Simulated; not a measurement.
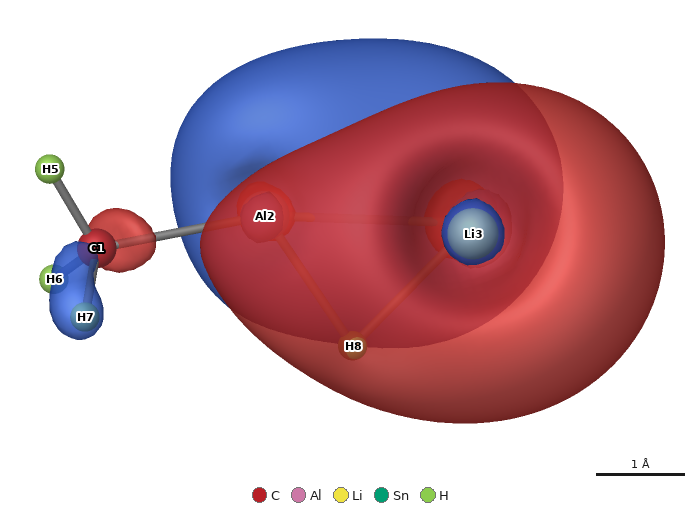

*CH₄AlLiSn. One frontier orbital at ±0.06 Å⁻³ᐟ² (red and blue are the two phases), seen from one side.*

Geometry: B3LYP-D3(BJ)/def2-SVP; core potentials replace the inner electrons of Sn.

All numbers below come from isolated molecule in a Gaussian basis; Kohn-Sham density functional theory, functional PBE0.

```yaml
atoms:
  - { symbol: C, position_ang: [-0.8712, -0.9641, 1.6538] }
  - { symbol: Al, position_ang: [-0.0908, -0.6324, -0.1334] }
  - { symbol: Li, position_ang: [-1.0693, 1.2267, -2.3578] }
  - { symbol: Sn, position_ang: [1.3918, 0.0806, -2.0281] }
  - { symbol: H, position_ang: [-1.5906, -1.7997, 1.6320] }
  - { symbol: H, position_ang: [-0.0793, -1.2220, 2.3779] }
  - { symbol: H, position_ang: [-1.3980, -0.0733, 2.0362] }
  - { symbol: H, position_ang: [1.0087, 0.8356, -0.2214] }
```

Which orbital is it: HOMO or LUMO?

Answer. The HOMO, at −4.75 eV. It lies mainly on Sn4 (about 55 %), Al2 (about 25 %) and Li3 (about 15 %).

The run behind this (8 atoms in its input) took 5.4 s on 2 threads of Arm Neoverse V2. Launch command: `dft run input.yaml --threads 2 --pin off --max-ram 4350MiB --events-out events.jsonl --progress --plain --runs-dir runs`. The host was shared, and the program was a development build.
